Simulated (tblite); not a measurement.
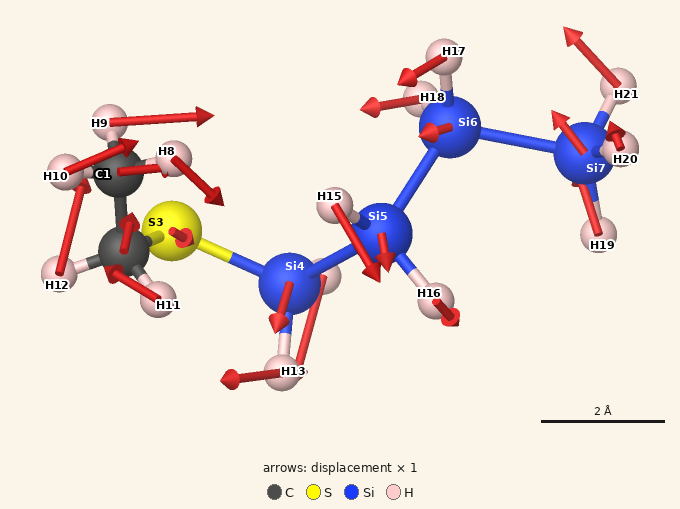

A relaxation of C$_{2}$H$_{14}$SSi$_{4}$. The starting structure is drawn; red arrows show the displacements, at their true length. The two geometries are superimposed by the best rigid fit.

Style: ball-and-stick. Shown at a tilt.

Computed with GFN2-xTB geometry optimisation, gas phase in tblite 0.8.0. 

**Which element moves most?**

Hydrogen: up to 2.04 Å, against 1.09 Å for carbon.

**What happened in the run?**

The energy falls by 0.817 eV in 216 geometry steps. The atom that moves furthest after the best rigid fit is an H atom (2.04 Å). By element the largest moves are H 2.04 Å, C 1.09 Å, Si 1.07 Å, S 0.64 Å. Among the contacts that change: Si–Si 2.222 → 2.332 Å, Si–Si 2.242 → 2.321 Å, S–Si 2.114 → 2.162 Å, C–H 1.126 → 1.090 Å. Bond angles that change, for instance: Si–Si–H 104.4° → 117.3°, S–Si–H 113.4° → 100.6°, C–S–Si 114.2° → 101.7°. Among other motions, groups turn about Si–Si by about 75°, C–S by about 45°, C–C by about 20°. Cost: 2.3 s on 1 thread of Arm Neoverse V2 (shared host).
